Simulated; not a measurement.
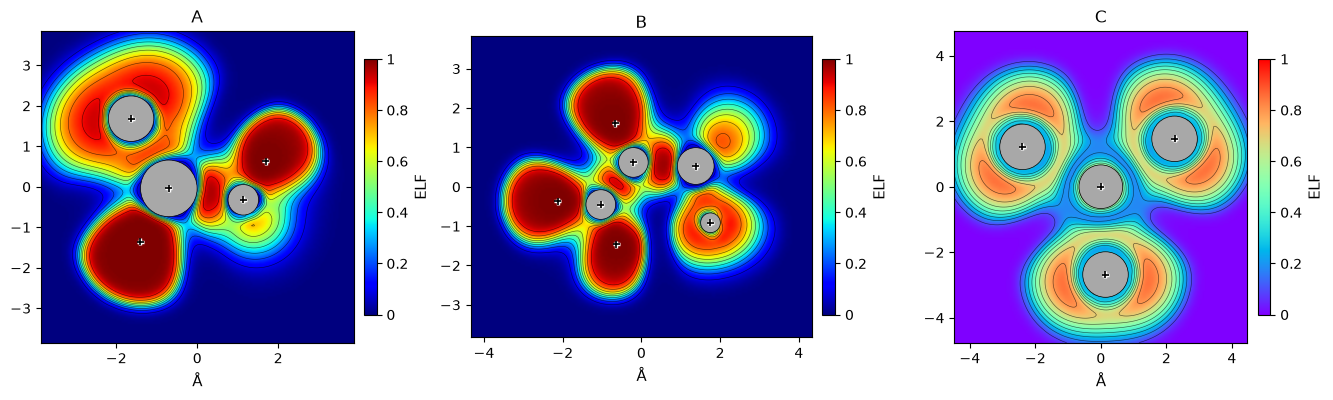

The ELF of 3 systems, each on a plane through atoms (crosses mark nuclei in the plane; grey discs cover the cores).

Level of theory: isolated molecule in a Gaussian basis; Kohn-Sham density functional theory, functional PBE0.

System 1: CH4SSi, the plane of atoms C1, Si3 and S2. Geometry: r2SCAN-D4/def2-SVP.

```csv
atom,x (Å),y (Å),z (Å)
C,-1.8767,2.2985,-2.2042
S,0.2327,-0.0317,-0.8530
Si,-0.2673,1.3636,-2.1312
H,-2.5661,1.9743,-1.4120
H,-1.6883,3.3812,-2.1029
H,-2.3550,2.1486,-3.1875
H,0.6387,1.8358,-3.2244
```

System 2: I3In, the molecular plane. Geometry: B3LYP-D3(BJ)/def2-SVP; core potentials replace the inner electrons of I and In.

```xyz
4

I    -3.4107   -1.5756    0.4595
I    -0.0617    0.0040    3.2694
I    -4.5100    1.0231    4.1535
In   -2.6608   -0.1829    2.6276
```

System 3: C2H5BFGa, the plane of atoms C2, C1 and B3. Geometry: B3LYP-D3(BJ)/def2-SVP.

```xyz
10

C    -1.5234   -0.9155    0.6152
C    -2.4716    0.0470    0.6738
B    -0.4024   -1.0036   -0.5051
F    -0.5826    0.1553   -1.4241
Ga    0.1780    1.2313    0.3119
H    -0.1912   -2.0488   -1.0814
H    -1.4605   -1.6121    1.4638
H    -3.1782    0.1362    1.5059
H    -2.6194    0.7397   -0.1626
H     0.7105   -0.7131    0.1021
```

Question: Which map belongs to which system?

Answer: Panel A is system 1, CH4SSi: the plane holds C, S, Si and H. C–Si (1.86 Å): the ELF peaks at about 0.95 between the atoms (localised, covalent bonding). Panel B is system 3, C2H5BFGa: the plane holds C, B, F and H. C–C (1.35 Å): the ELF peaks at about 0.95 between the atoms (localised, covalent bonding). Panel C is system 2, I3In: the plane holds I and In. In–I (2.68 Å): the ELF peaks at about 0.65 in the valence shell of I, 1.2 Å from its nucleus, and drops to about 0.20 between the two atoms.

Time and hardware: 3 timed runs behind this (inputs of 4 to 10 atoms) took 6.3 to 17 s of wall time each, on 1 to 2 threads of Arm Neoverse V2 or Intel Xeon 6975P-C (Granite Rapids). Launch command of the longest: `dft run input.yaml --threads 1 --pin off --max-ram 2610MiB --events-out events.jsonl --progress --plain --runs-dir runs`. The hosts were shared with other jobs. The program was a development build.
